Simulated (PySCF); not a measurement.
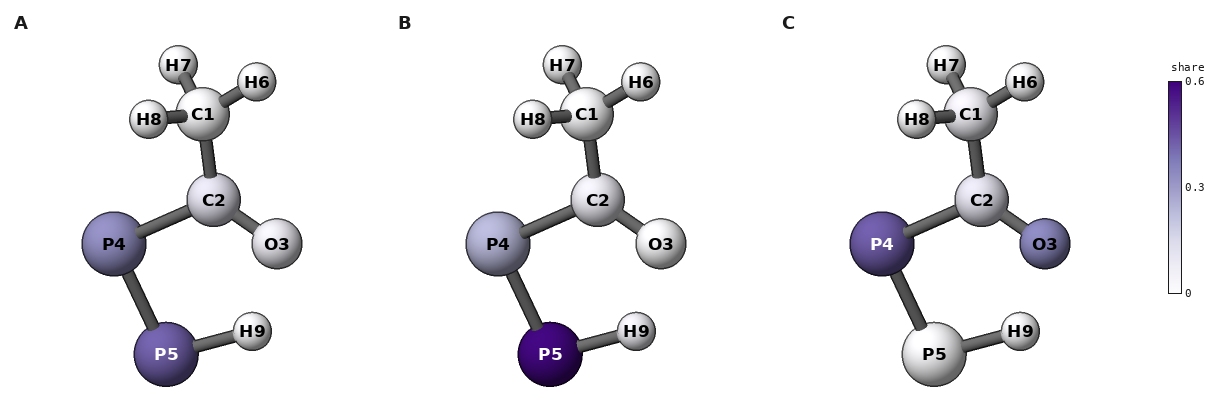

Each panel colours the atoms by their Löwdin share in one orbital (up to four of the largest shares; other atoms are shown as zero). Geometry: a distorted geometry made from a computed GFN2-xTB structure, not a minimum. Level of theory: B3LYP/def2-SVPD (PySCF 2.14.0).

Question: The panels show the HOMO−2, HOMO, LUMO, in some order. Which is which?

Answer: A: LUMO, −3.27 eV; P5 0.42, P4 0.33, C2 0.11, O3 0.06
B: HOMO−2, −7.94 eV; P5 0.58, P4 0.23, C2 0.07, H9 0.05
C: HOMO, −6.97 eV; P4 0.43, O3 0.34, C2 0.10, C1 0.05

The TDDFT B3LYP/def2-SVPD run behind this (9 atoms in its input) took 7.1 s (wall time) on one thread (processor not recorded).
